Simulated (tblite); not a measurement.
# Geometry relaxation, with input and output: C2H8O3Si2

The run: geometry relaxation of C2H8O3Si2. Method and program: GFN2-xTB geometry optimisation, gas phase (tblite 0.8.0).

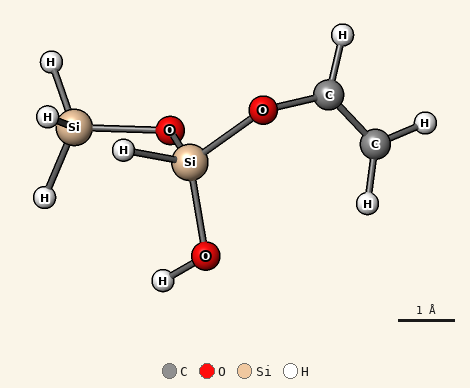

The starting structure (ball-and-stick view, seen at a tilt).

### Input
```
{"job": {"kind": "relax", "xc": "GFN2-xTB", "basis": "xTB"}, "charge": 0, "multiplicity": 1}
C      2.830500     0.140900    -0.666900
C      2.303700    -0.740400     0.143200
O      1.157800    -1.462700    -0.080500
Si    -0.402200    -0.787700    -0.403400
O     -0.581300    -0.169500    -1.976000
O     -0.706200     0.439400     0.767100
Si    -2.346500     0.221100     1.236400
H      3.753500     0.636200    -0.340600
H      2.413700     0.422000    -1.613800
H      2.822600    -0.945200     1.099100
H     -1.416700    -1.865400    -0.253200
H     -1.470800     0.291800    -2.027500
H     -3.232600     1.030400     0.410300
H     -2.646200    -1.215700     1.009000
H     -2.483900     0.507200     2.675000
```

The first line tells a small driver script what to run in tblite; the rest is the geometry in Å.

Run as:
```bash
OMP_NUM_THREADS=1 python <driver script> task.json out
```

### What the program printed
```
step      E/eV     max force
  0    -657.10087    3.132
  1    -657.49183    2.239
  2    -657.75962    1.762
  3    -657.86266    0.909
  4    -657.93593    0.842
  5    -658.00133    1.096
  6    -658.11550    1.132
  7    -658.22478    0.737
  8    -658.26814    0.680
  9    -658.29525    0.602
 10    -658.32243    0.394
 11    -658.34447    0.403
 12    -658.36688    0.386
 13    -658.39107    0.326
 14    -658.41467    0.342
 15    -658.43649    0.371
 16    -658.45691    0.299
 17    -658.47090    0.265
 18    -658.48092    0.292
 19    -658.49277    0.269
 20    -658.50534    0.279
 21    -658.51614    0.204
 22    -658.52293    0.197
 23    -658.52696    0.175
 24    -658.53031    0.152
 25    -658.53368    0.149
 26    -658.53680    0.140
 27    -658.53913    0.115
 28    -658.54067    0.116
 29    -658.54197    0.122
 30    -658.54393    0.127
 31    -658.54594    0.138
 32    -658.54807    0.118
 33    -658.55000    0.102
 34    -658.55173    0.091
 35    -658.55338    0.126
 36    -658.55550    0.110
 37    -658.55846    0.159
 38    -658.56309    0.197
 39    -658.56850    0.201
 40    -658.57430    0.203
 41    -658.55897    0.497
 42    -658.57846    0.107
 43    -658.58013    0.104
 44    -658.58321    0.144
 45    -658.58524    0.093
 46    -658.58673    0.074
 47    -658.58922    0.075
 48    -658.58986    0.075
 49    -658.59071    0.076
 50    -658.59131    0.080
 51    -658.59203    0.085
 52    -658.59275    0.073
 53    -658.59355    0.078
 54    -658.59432    0.080
 55    -658.59514    0.072
 56    -658.59598    0.071
 57    -658.59684    0.065
 58    -658.59773    0.072
 59    -658.59873    0.090
 60    -658.59981    0.098
 61    -658.60077    0.072
 62    -658.60149    0.099
 63    -658.60215    0.093
 64    -658.60303    0.111
 65    -658.60459    0.117
 66    -658.60604    0.066
 67    -658.60658    0.052
 68    -658.60681    0.046
 69    -658.60703    0.044
 70    -658.60736    0.049
 71    -658.60771    0.038
 72    -658.60797    0.047
 73    -658.60817    0.052
 74    -658.60840    0.046
 75    -658.60869    0.047
 76    -658.60898    0.043
 77    -658.60925    0.048
 78    -658.60958    0.061
 79    -658.61018    0.081
 80    -658.61125    0.105
 81    -658.61265    0.124
 82    -658.61389    0.124
 83    -658.61487    0.070
 84    -658.61568    0.082
 85    -658.61669    0.103
 86    -658.61830    0.163
 87    -658.61962    0.214
 88    -658.62170    0.154
 89    -658.62344    0.084
 90    -658.62537    0.112
 91    -658.62611    0.103
 92    -658.62753    0.077
 93    -658.62909    0.170
 94    -658.63028    0.086
 95    -658.63133    0.095
 96    -658.63295    0.137
 97    -658.63375    0.151
 98    -658.63441    0.048
 99    -658.63507    0.082
100    -658.63563    0.101
101    -658.63623    0.082
102    -658.63659    0.080
103    -658.63707    0.049
104    -658.63741    0.040
105    -658.63767    0.050
106    -658.63786    0.037
107    -658.63813    0.037
108    -658.63842    0.045
109    -658.63896    0.076
110    -658.63963    0.115
111    -658.64035    0.098
112    -658.64074    0.128
113    -658.64120    0.078
114    -658.64150    0.043
115    -658.64196    0.037
116    -658.64255    0.052
117    -658.64305    0.080
118    -658.64359    0.058
119    -658.64412    0.086
120    -658.64462    0.056
121    -658.64527    0.070
122    -658.64575    0.057
123    -658.64634    0.045
124    -658.64683    0.064
125    -658.64715    0.049
126    -658.64745    0.041
127    -658.64773    0.047
128    -658.64811    0.043
129    -658.64836    0.053
130    -658.64868    0.028
131    -658.64891    0.021
132    -658.64901    0.035
133    -658.64909    0.028
134    -658.64921    0.029
135    -658.64940    0.034
136    -658.64967    0.054
137    -658.65001    0.071
138    -658.65037    0.072
139    -658.65067    0.050
140    -658.65088    0.038
141    -658.65102    0.030
142    -658.65116    0.037
143    -658.65128    0.031
144    -658.65138    0.025
145    -658.65145    0.023
146    -658.65151    0.013
147    -658.65154    0.010
148    -658.65155    0.013
149    -658.65157    0.013
150    -658.65159    0.016
151    -658.65160    0.016
152    -658.65161    0.013
153    -658.65162    0.009
```

### Trajectory as extended XYZ (Å, eV, eV/Å), 7 of the 154 frames kept, from step=0 to step=153
```
15
Properties=species:S:1:pos:R:3:forces:R:3 step=0 energy=-657.10087
C     2.8305    0.1409   -0.6669    0.9380   0.7980  -0.0440
C     2.3037   -0.7404    0.1432   -0.3740  -0.5800   0.6490
O     1.1578   -1.4627   -0.0805   -1.8680   1.3460  -0.2160
Si   -0.4022   -0.7877   -0.4034    2.0170   0.3380  -0.3000
O    -0.5813   -0.1695   -1.9760   -1.4740   0.3150   2.0090
O    -0.7062    0.4394    0.7671   -2.0410  -2.1100  -1.0930
Si   -2.3465    0.2211    1.2364    1.1390   0.1990   0.5540
H     3.7535    0.6362   -0.3406   -0.5050  -0.2400  -0.3960
H     2.4137    0.4220   -1.6138   -0.1150  -0.0250  -0.0250
H     2.8226   -0.9452    1.0991   -0.6060  -0.2290  -0.4860
H    -1.4167   -1.8654   -0.2532    1.2360   0.1440  -0.3550
H    -1.4708    0.2918   -2.0275    1.7100  -0.7210  -0.2330
H    -3.2326    1.0304    0.4103    0.1240   0.0940  -0.1200
H    -2.6462   -1.2157    1.0090   -0.4530   0.6000   0.4600
H    -2.4839    0.5072    2.6750    0.2730   0.0690  -0.4050
15
Properties=species:S:1:pos:R:3:forces:R:3 step=26 energy=-658.53680
C     2.8884    0.2191   -0.6761   -0.0540  -0.0080  -0.0240
C     2.3459   -0.6476    0.1582    0.0010   0.0130  -0.0020
O     1.1268   -1.2075    0.0597   -0.0010  -0.0290   0.0700
Si   -0.3534   -0.9668   -0.5124   -0.0370  -0.0650   0.0140
O    -0.3478   -0.0784   -1.8699    0.0130   0.0260   0.0390
O    -1.2670   -0.2328    0.6130    0.0310  -0.0200  -0.0870
Si   -2.6106    0.2199    1.3883    0.0190  -0.0380  -0.1320
H     3.8785    0.5988   -0.5133    0.0360  -0.0260   0.0210
H     2.3583    0.5685   -1.5403   -0.0990   0.0410  -0.0570
H     2.8817   -1.0201    1.0232    0.0370  -0.0200   0.0640
H    -0.8290   -2.3263   -0.7090    0.0240   0.1080   0.0080
H    -1.1531    0.3243   -2.1809   -0.0050   0.0060  -0.0280
H    -3.3061    1.2094    0.5647   -0.0030   0.0660  -0.0720
H    -3.4606   -0.9567    1.5331   -0.0180  -0.0680   0.0590
H    -2.1564    0.7985    2.6401    0.0540   0.0140   0.1280
15
Properties=species:S:1:pos:R:3:forces:R:3 step=51 energy=-658.59203
C     2.7481    0.2061   -0.6854   -0.0110   0.0150   0.0060
C     2.2915   -0.6050    0.2501    0.0180  -0.0110  -0.0180
O     1.0066   -0.9803    0.4158   -0.0140   0.0310  -0.0460
Si   -0.3182   -0.9851   -0.5073   -0.0360   0.0230   0.0170
O    -0.1683    0.0668   -1.7377   -0.0490   0.0220  -0.0110
O    -1.5698   -0.6079    0.4397   -0.0070  -0.0050  -0.0220
Si   -2.6102    0.2021    1.3775    0.0000  -0.0690  -0.0500
H     3.7860    0.4790   -0.7348   -0.0150  -0.0580   0.0170
H     2.0808    0.6223   -1.4167    0.0250   0.0160  -0.0170
H     2.9320   -1.0523    1.0010    0.0160   0.0170   0.0450
H    -0.5659   -2.3387   -0.9725    0.0150   0.0170   0.0100
H    -0.9170    0.2856   -2.2864    0.0100  -0.0270   0.0390
H    -3.2099    1.2590    0.5542    0.0190  -0.0150   0.0240
H    -3.5968   -0.8087    1.7595    0.0210   0.0360   0.0010
H    -1.8932    0.7595    2.5209    0.0070   0.0090   0.0040
15
Properties=species:S:1:pos:R:3:forces:R:3 step=76 energy=-658.60898
C     2.7830    0.1583   -0.6869   -0.0040   0.0070   0.0110
C     2.2457   -0.5382    0.2966    0.0010   0.0000  -0.0200
O     0.9296   -0.7784    0.4626    0.0030  -0.0120   0.0170
Si   -0.3341   -0.9404   -0.5265   -0.0030   0.0120   0.0180
O    -0.2738    0.1491   -1.7304    0.0130   0.0140   0.0040
O    -1.6483   -0.7480    0.3909   -0.0150  -0.0180  -0.0020
Si   -2.5783    0.1502    1.3663    0.0210   0.0240  -0.0180
H     3.8435    0.3156   -0.7372    0.0100   0.0070   0.0020
H     2.1678    0.5925   -1.4536    0.0060  -0.0380  -0.0200
H     2.8370   -0.9787    1.0927   -0.0160   0.0200  -0.0050
H    -0.4235   -2.2977   -1.0319    0.0030  -0.0250  -0.0030
H    -1.0347    0.2793   -2.2891   -0.0010   0.0160  -0.0060
H    -3.1379    1.2331    0.5513   -0.0200   0.0100   0.0160
H    -3.6066   -0.7849    1.8138    0.0150  -0.0120  -0.0070
H    -1.7738    0.6906    2.4594   -0.0120  -0.0060   0.0110
15
Properties=species:S:1:pos:R:3:forces:R:3 step=102 energy=-658.63659
C     2.8159   -0.1036   -0.7536   -0.0060  -0.0220   0.0630
C     2.1711   -0.3551    0.3705    0.0070   0.0550  -0.0570
O     0.8593   -0.6339    0.4887   -0.0200   0.0100   0.0040
Si   -0.3364   -0.8362   -0.5811    0.0170  -0.0220  -0.0110
O    -0.2686    0.3187   -1.7216   -0.0170   0.0060   0.0100
O    -1.7106   -0.7501    0.2637    0.0200   0.0110   0.0030
Si   -2.5629    0.0515    1.3858    0.0060   0.0110   0.0030
H     3.8630    0.1308   -0.7424    0.0240  -0.0200  -0.0210
H     2.3077   -0.1149   -1.6998   -0.0130   0.0040  -0.0040
H     2.6617   -0.3410    1.3373   -0.0060  -0.0130  -0.0020
H    -0.3334   -2.1720   -1.1506   -0.0020   0.0070  -0.0030
H    -1.0530    0.5481   -2.2122    0.0220  -0.0070  -0.0130
H    -3.1831    1.2036    0.7228    0.0090   0.0030   0.0050
H    -3.5552   -0.9321    1.8052   -0.0020  -0.0190   0.0140
H    -1.6800    0.4886    2.4652   -0.0400  -0.0050   0.0080
15
Properties=species:S:1:pos:R:3:forces:R:3 step=128 energy=-658.64811
C     2.8698   -0.2778   -0.7675    0.0100  -0.0100   0.0210
C     2.1730   -0.2257    0.3520    0.0430   0.0010  -0.0060
O     0.8458   -0.4000    0.4770    0.0110  -0.0050   0.0120
Si   -0.3303   -0.7026   -0.5901   -0.0070   0.0000   0.0050
O    -0.3058    0.4548   -1.7284    0.0120  -0.0170   0.0030
O    -1.6929   -0.6821    0.2741   -0.0100   0.0130  -0.0040
Si   -2.6077   -0.0145    1.4334   -0.0140  -0.0310  -0.0210
H     3.9312   -0.1187   -0.7593    0.0110  -0.0100  -0.0100
H     2.3970   -0.4731   -1.7121   -0.0260   0.0160  -0.0040
H     2.6405   -0.0321    1.3120   -0.0270   0.0070  -0.0170
H    -0.2762   -2.0372   -1.1625    0.0100   0.0090   0.0150
H    -1.0402    0.5668   -2.3244   -0.0120   0.0070   0.0010
H    -3.2596    1.1566    0.8429   -0.0110   0.0160   0.0050
H    -3.5588   -1.0777    1.7493    0.0030   0.0030  -0.0060
H    -1.7902    0.3658    2.5818    0.0080   0.0010   0.0050
15
Properties=species:S:1:pos:R:3:forces:R:3 step=153 energy=-658.65162
C     2.8836   -0.3376   -0.7828    0.0040   0.0010  -0.0070
C     2.2027   -0.1886    0.3374   -0.0040  -0.0030   0.0070
O     0.8695   -0.3017    0.4795   -0.0020   0.0000   0.0020
Si   -0.3082   -0.6473   -0.5747   -0.0050  -0.0020   0.0020
O    -0.2767    0.4499   -1.7704    0.0000  -0.0030   0.0000
O    -1.6842   -0.5698    0.2619   -0.0010   0.0050   0.0010
Si   -2.6512   -0.0308    1.4428    0.0010  -0.0080  -0.0030
H     3.9514   -0.2295   -0.7987    0.0030   0.0010   0.0000
H     2.3849   -0.5608   -1.7081    0.0000   0.0020  -0.0030
H     2.6828    0.0438    1.2812   -0.0010   0.0010   0.0020
H    -0.2461   -2.0093   -1.0783    0.0010   0.0050   0.0010
H    -1.0376    0.5816   -2.3284    0.0020  -0.0030  -0.0020
H    -3.3428    1.1486    0.9177   -0.0010   0.0080  -0.0030
H    -3.5647   -1.1485    1.6700   -0.0010   0.0000   0.0000
H    -1.8676    0.3023    2.6290    0.0040  -0.0020   0.0050
```

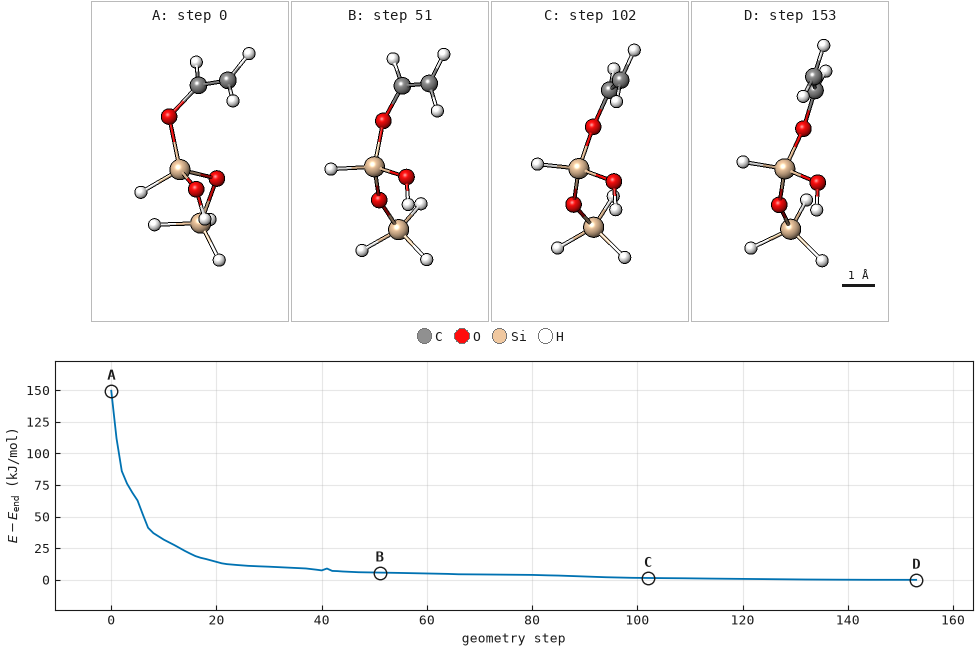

Frames of the relaxation (ball-and-stick view, seen at an oblique angle) above the curves, on which the letters mark them (steps are counted from 0).

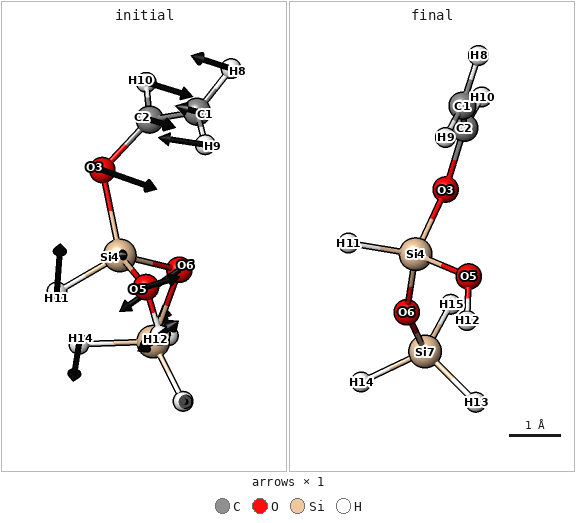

Before (left) and after (right) the relaxation, at one scale (ball-and-stick view, seen at an oblique angle). The black arrows give the displacements, at true length. The atom that moves furthest after the best rigid fit is O6 (1.50 Å). By element the largest moves are O 1.50 Å, H 1.45 Å, C 0.60 Å, Si 0.46 Å. Among the contacts that change: O3–Si4 1.730 → 1.618 Å, Si4–O6 1.723 → 1.612 Å, O6–Si7 1.720 → 1.619 Å, Si4–O5 1.699 → 1.623 Å. Among the angles that change: Si4–O6–Si7 105.3° → 154.7°, Si4–O5–H12 108.0° → 120.6°, C2–O3–Si4 125.3° → 132.1°. The energy falls by 149.6 kJ/mol in 153 geometry steps. Largest force component: 2.1 eV/Å at the start, 0.008 eV/Å at the end. (Atoms are counted from 1 in the order of the input.)

### Key numbers

| quantity | value |
| --- | --- |
| outcome | converged |
| total energy | −658.6516 eV |
| hardware | 1 CPU thread, shared host |
| wall time | 1.1 s |
| peak memory | 0.18 GiB |

Hardware: one thread of Arm Neoverse V1. The machine was shared with other jobs.
